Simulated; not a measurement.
## Electronic structure of CH8AlNSi in real space

Input file:

```
crystal:
  periodic: [false, false, false]
  atoms:
    - {symbol: C, position_ang: [-1.051158, -0.772992, -1.020159]}
    - {symbol: Al, position_ang: [0.666840, -0.633133, -0.070117]}
    - {symbol: N, position_ang: [0.749297, -1.048346, 1.689816]}
    - {symbol: Si, position_ang: [2.108025, -1.027186, 2.808671]}
    - {symbol: H, position_ang: [-0.974431, -1.477205, -1.876985]}
    - {symbol: H, position_ang: [-1.884654, -1.119486, -0.374662]}
    - {symbol: H, position_ang: [-1.346046, 0.208352, -1.451514]}
    - {symbol: H, position_ang: [2.025917, -0.167914, -0.754843]}
    - {symbol: H, position_ang: [-0.134720, -1.348008, 2.122752]}
    - {symbol: H, position_ang: [2.381230, -2.385262, 3.398884]}
    - {symbol: H, position_ang: [1.880492, -0.088168, 3.963607]}
    - {symbol: H, position_ang: [3.315767, -0.576356, 2.045652]}
basis:
  gaussian:
    orbitals: def2-TZVPD
hamiltonian:
  xc: pbe0
output: {forces: true, orbitals: {seedname: orbitals}}
```

Command:

```sh
dft run input.yaml --threads 2 --pin off --max-ram 4350MiB --events-out events.jsonl --progress --plain --runs-dir runs
```

Geometry: BLYP-D3(BJ)/def2-SVP.

These are results of isolated molecule in a Gaussian basis; Kohn-Sham density functional theory, functional PBE0, not measurements.

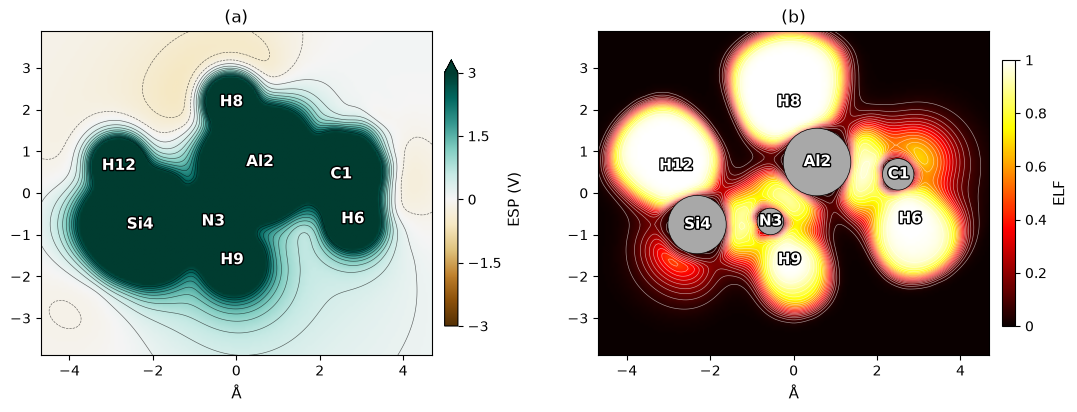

Figure 1. (a) molecular electrostatic potential; (b) electron localisation function on the plane of atoms N3, Si4 and H12. Grey discs cover the atomic cores in the ELF map.

Q: Read the bonding off the picture.

A:
- The section cuts through C, Al, N, Si and H sites.
- Si–N (1.76 Å): the ELF peaks at about 0.90 between the atoms; a polar covalent bond.
- Al–N (1.81 Å): the ELF peaks at about 0.90 in the valence shell of N, 0.7 Å from its nucleus, and is about 0.65 at the midpoint.
- C–Al (1.97 Å): the ELF peaks at about 0.95 between the atoms, as expected for a shared but strongly polarised pair.
- N–H (1.03 Å): the ELF climbs to about 1 towards the hydrogen, as it does in any bond to H: an ordinary covalent bond to hydrogen.
- C–H (1.11 Å): the ELF climbs to about 1 towards the hydrogen: an ordinary covalent bond to hydrogen.
- In this plane, outside the dense part of the molecule, the potential is most negative (−0.6 V) near H8.

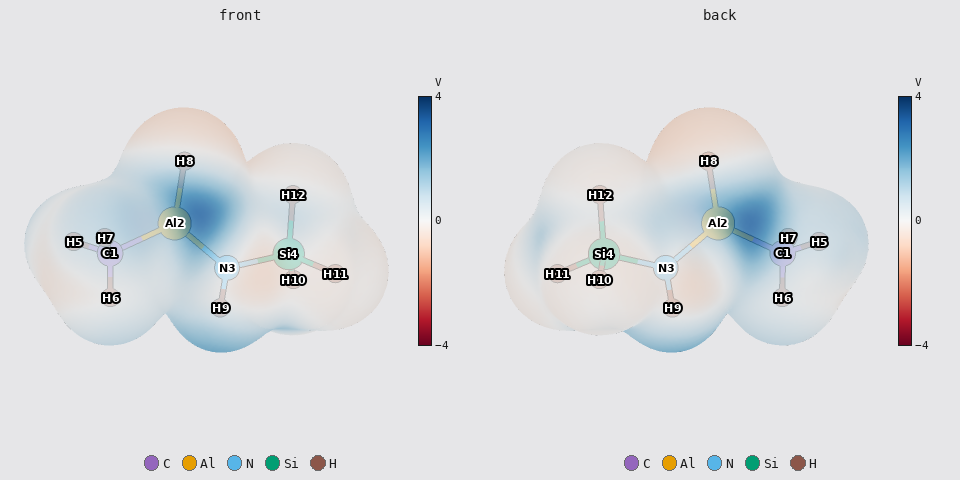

Figure 2. The molecular electrostatic potential painted on the density surface at 0.002 e/bohr³, seen from the front and from behind; red is negative and blue positive.

Q: Where is the surface potential most negative and most positive?

A: The most negative region (about −0.6 V) lies over N3 and H8, the most positive (about +3.0 V) over Al2.

Q: What dipole moment does the calculation give?

A: Its dipole moment is 1.47 D.

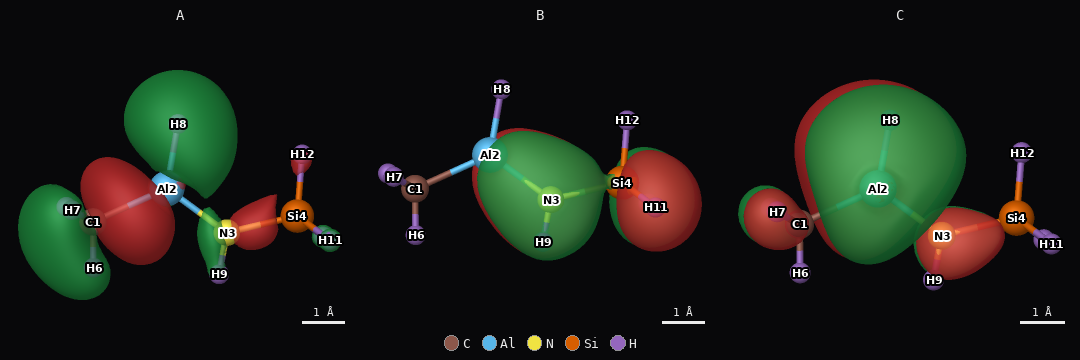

Figure 3. Three frontier orbitals at ±0.06 Å⁻³ᐟ² (green and red are the two phases), in no order.

Q: Order the three orbitals by energy and name them.

A: A is the HOMO−1 (−8.08 eV). Its weight (Hirshfeld) is mainly on C1 (about 40 %), Al2 (about 25 %) and H8 (about 20 %). B is the HOMO (−7.53 eV). It lies mainly on N3 (about 55 %), Si4 (about 15 %), H10 (about 10 %) and H11 (about 10 %). C is the LUMO (−0.55 eV). By Hirshfeld shares it lies mainly on Al2 (about 70 %), H8 (about 5 %) and N3 (about 5 %).

Q: What is the HOMO–LUMO gap?

A: 6.98 eV between the orbital energies.

Time and hardware: the run behind this (12 atoms in its input) took 9.3 s of wall time on 2 threads of Intel Xeon at 2.7 GHz. The host was shared, so the time is rough. The program was a development build.
